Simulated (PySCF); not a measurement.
C4H15NSi2 (SMILES CNC(C)(C)[SiH2][SiH3])

The calculation's input:

```
{"job": {"kind": "nmr", "xc": "PBE0", "basis": "pcSseg-1"}, "charge": 0, "multiplicity": 1}
C     -0.504835     2.104900    -0.040272
N     -1.021808     0.838422    -0.500222
C     -0.647177    -0.344539     0.275626
C     -1.116556    -1.553144    -0.537813
C     -1.417494    -0.321829     1.597125
Si     1.258630    -0.529191     0.614735
Si     2.483944    -0.119158    -1.297970
H     -0.889349     2.890815    -0.689519
H      0.596573     2.164155    -0.036819
H     -0.859733     2.296373     0.970725
H     -0.756978     0.699640    -1.470506
H     -0.556390    -1.640931    -1.468800
H     -0.984967    -2.471573     0.028757
H     -2.171852    -1.446195    -0.785565
H     -2.481988    -0.200750     1.404096
H     -1.260445    -1.253244     2.135428
H     -1.088405     0.494227     2.234847
H      1.623606     0.345994     1.740756
H      1.439716    -1.894724     1.132060
H      1.645873     0.133739    -2.479277
H      3.341439     1.062275    -1.167192
H      3.357784    -1.235877    -1.661052
```

Command:

```sh
OMP_NUM_THREADS=1 python probes_run.py task.json out
```

Geometry: GFN2-xTB.

Theory: PBE0/pcSseg-1, SCF density, gas phase, non-relativistic (PySCF).

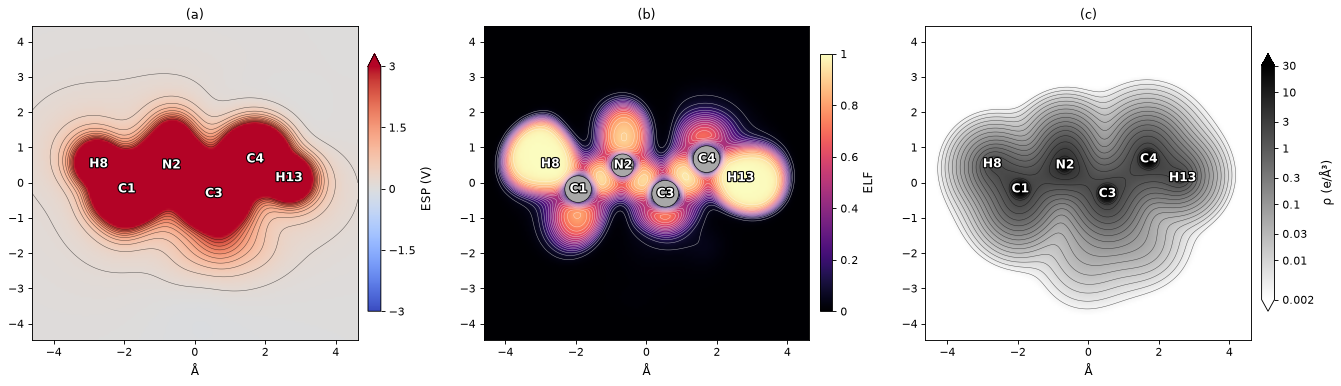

Figure 1. (a) electrostatic potential; (b) ELF; (c) electron density on the plane of atoms C3, C4 and H13. Grey discs cover the atomic cores in the ELF map.

### What do the fields say about this system?

The plane passes through C, N and H nuclei. C–N (1.44 Å): ρ at the midpoint is about 2 e/Å³; the ELF peaks at about 0.95 between the atoms, as expected for a covalent bond. C–C (1.53 Å): ρ at the midpoint is about 1.6 e/Å³; the ELF peaks at about 0.95 between the atoms: a covalent bond. C–H (1.09 Å): ρ is about 2 e/Å³ halfway; the ELF climbs to about 1 towards the hydrogen, as it does in any bond to H; an ordinary covalent bond to hydrogen. The potential has no marked negative region in this plane.

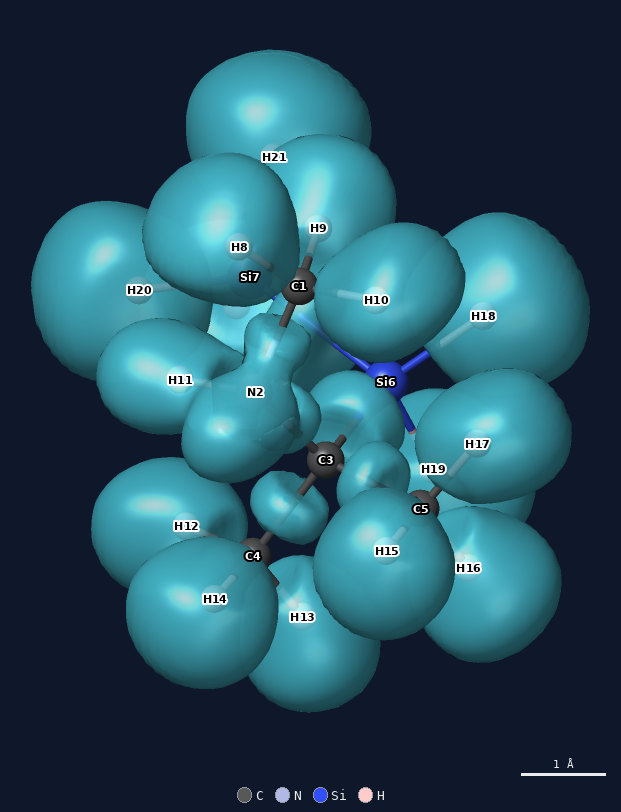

Figure 2. Isosurface of the ELF at 0.75 (cyan), seen at an oblique angle. Core shells and regions of very low density are left out.

### Where are the electrons localised?

At this value the surface marks out two regions between bonded C–C atoms (shared pairs), one region between bonded C–Si atoms (shared pairs), one region between bonded Si–Si atoms (shared pairs), 14 regions around hydrogen nuclei and one joined region spread over several atoms (H, N), in which their bonds and any lone pairs are merged.

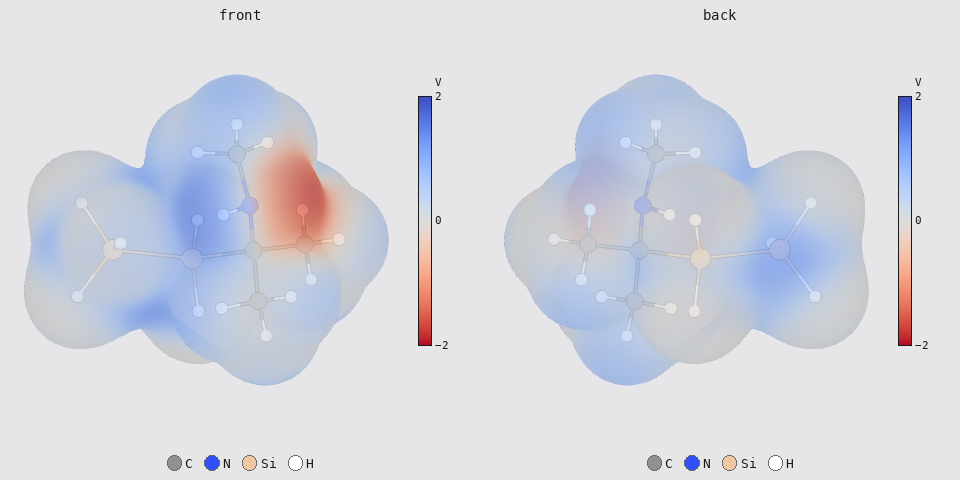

Figure 3. The electrostatic potential painted on the density surface at 0.002 e/bohr³, seen from the front and from behind; red is negative and blue positive.

### Describe the electrostatic potential map.

The most negative region (about −1.5 V) lies over N2, the most positive (about +1.2 V) over H11. N2 is a likely acceptor of a hydrogen bond.

### How polar is the molecule by this calculation?

Its dipole moment is 0.15 D.

The PBE0/pcSseg-1 NMR shielding run behind this (22 atoms in its input) took 54 s of wall time on one thread of Arm Neoverse V1, with a peak memory of 0.91 GiB. The host was shared, so the time is rough.
